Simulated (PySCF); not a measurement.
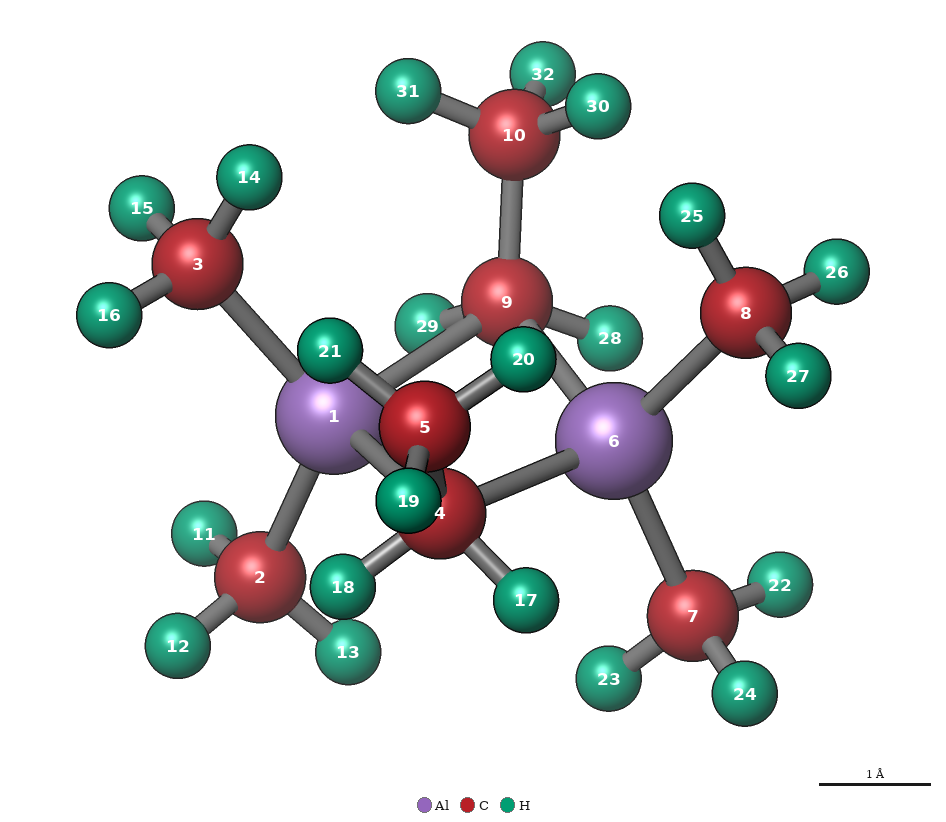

Numbered structure. The computed structure is the end point of a PBE0-D3(BJ)/def2-SVP optimisation. No frequency run is at hand to confirm it as a minimum.

List the bonds and their lengths. Leave out bonds to hydrogen.

```tsv
bond	length (Å)
Al1–C2	1.967
Al1–C3	1.962
Al1–C4	2.162
Al1–C9	2.163
C4–C5	1.530
C4–Al6	2.162
Al6–C7	1.967
Al6–C8	1.962
Al6–C9	2.163
C9–C10	1.531
```

Run time: the PBE0-D3(BJ)/def2-SVP geometry optimisation behind this (32 atoms in its input) took 16 min of wall time on 2 threads of AMD EPYC 7R43, with a peak memory of 1.6 GiB. The host was shared with other jobs, which can slow a run.
